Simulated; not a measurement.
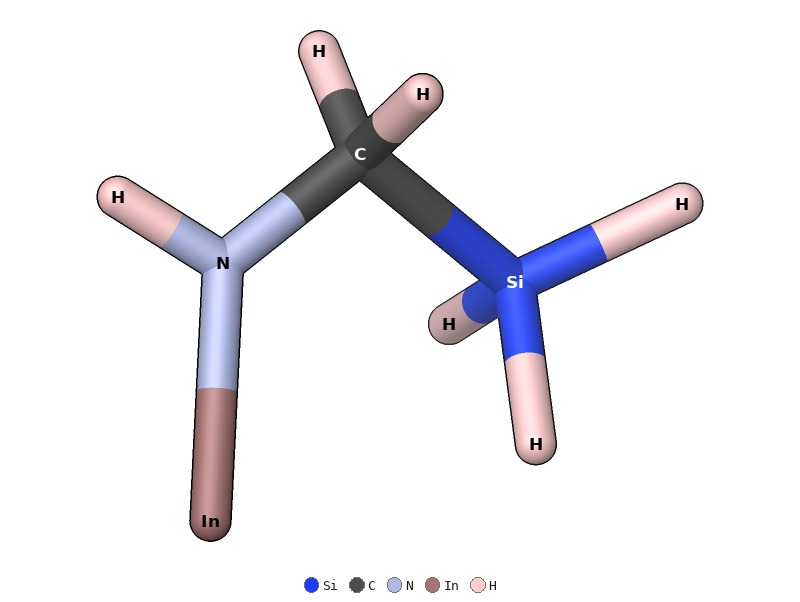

Starting geometry of the run.

The calculation was set up as follows.

```yaml
crystal:
  periodic: [false, false, false]
  atoms:
    - {symbol: Si, position_ang: [-1.203106, 0.234044, -0.372546]}
    - {symbol: C, position_ang: [0.531490, 0.641767, 0.215198]}
    - {symbol: N, position_ang: [1.215128, -0.611574, 0.471075]}
    - {symbol: In, position_ang: [1.028936, -2.532004, -0.368723]}
    - {symbol: H, position_ang: [-1.905617, 1.367455, -1.035569]}
    - {symbol: H, position_ang: [-2.037632, -0.277523, 0.746802]}
    - {symbol: H, position_ang: [-1.082425, -0.880084, -1.370617]}
    - {symbol: H, position_ang: [0.434805, 1.259495, 1.120575]}
    - {symbol: H, position_ang: [1.982457, -0.482433, 1.121477]}
    - {symbol: H, position_ang: [1.035964, 1.280846, -0.527682]}
basis:
  gaussian: {orbitals: def2-SVP}
magnetization: {spin_polarized: true, initial_magnetization: 0}
hamiltonian: {xc: {name: r2SCAN}, dispersion: d3bjatm}
md: {timestep: 0.5 fs, n_steps: 50, ensemble: nvt_langevin, temperature: 1500, initial_velocities: maxwell_boltzmann, friction: 0.01, seed: 178}
```

It was started with:

```sh
dft run in.yaml --threads 4 --pin off --events-out ev --progress --plain --max-ram 10444MiB
```

Result (its end):

```
mean field -15670.12830709 eV, -575.8665936913 hartree, gradient 2.6e-5 eV, S^2 0.000000; 1 other end points of the search recorded, 0 dependent functions left out
the calculation of the forces begins
reference -15670.12832400 eV, -575.8665943126 hartree; 27, 27 occupied and 75, 75 virtual orbitals, 1190 factors
md step    50: t =    25.00 fs  T =   957.3 K  F+E_penalty+E_count = -15670.20126299 eV  E_kin = 1.237397 eV  (35 SCF iters)
Total energy: -15670.20127989 eV, -575.8692753922 hartree
Atom 0 at    -1.084142     0.353846    -0.493606 Å, force     1.431086    -0.096172     0.727510 eV/Å
Atom 1 at     0.833272     0.743587     0.005094 Å, force    -3.319355    -2.762747     2.833361 eV/Å
Atom 2 at     1.116510    -0.548206     0.728460 Å, force    -0.870937     0.228268     2.281611 eV/Å
Atom 3 at     1.071601    -2.553080    -0.346490 Å, force     0.129265     1.070727     0.757582 eV/Å
Atom 4 at    -1.715427     1.595959    -0.932059 Å, force    -0.717573     0.469051    -0.632563 eV/Å
Atom 5 at    -2.049947    -0.246229     0.580130 Å, force     0.993222     0.413524    -0.510379 eV/Å
Atom 6 at    -0.954202    -0.734847    -1.595398 Å, force    -0.046547     0.655703     0.538831 eV/Å
Atom 7 at     1.193456     1.551617     0.612136 Å, force    -0.473776     1.172016     0.701272 eV/Å
Atom 8 at     0.828333    -0.317967     1.804725 Å, force     0.897015    -1.208388    -3.107527 eV/Å
Atom 9 at     1.436446     0.807985    -0.804217 Å, force     1.977599     0.058017    -3.589698 eV/Å
Dipole moment:     0.055718    -0.131815     0.044178 e Å
```

The run converged.

Cost: the run behind this (10 atoms in its input) took 3.5 min on 4 threads of Arm Neoverse V1. The host was shared, so the time is rough. The program was a development build.
